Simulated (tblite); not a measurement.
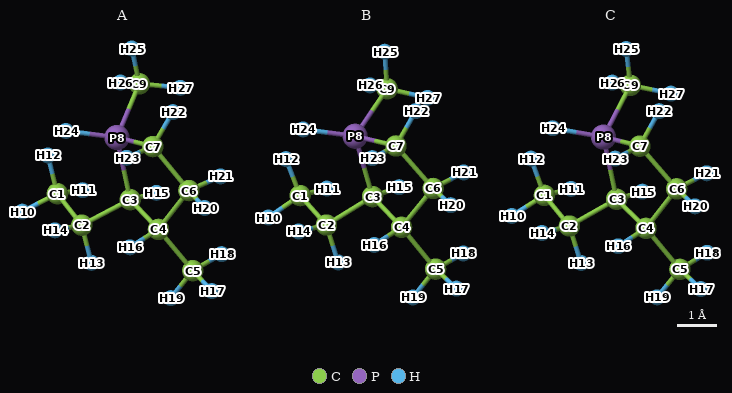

3 geometries from one relaxation of C8H18P (charge +1), in shuffled order. A ball-and-stick model, seen from a free direction.

Theory: GFN2-xTB geometry optimisation, gas phase in tblite 0.8.0. 

Order the frames from highest to lowest energy.

Answer. B, C, A. They are steps 0, 14, 66, at +6.08 kcal/mol, +0.64 kcal/mol relative to the last. The energy falls by 6.08 kcal/mol in 66 geometry steps. H27 moves most after the best rigid fit: 0.29 Å. Largest moves by element: H 0.29 Å, C 0.18 Å, P 0.17 Å. Near-neighbour distances that change, for instance: P8–H24 1.406 → 1.379 Å, P8–C9 1.782 → 1.804 Å, C3–C4 1.563 → 1.547 Å, C3–P8 1.846 → 1.831 Å. Among the angles between lasting bonds that change: C3–P8–C9 103.9° → 114.4°, C9–P8–H24 118.6° → 109.2°, C7–P8–C9 104.4° → 112.5°. Cost: 0.66 s on 1 thread of Arm Neoverse V1 (shared host).
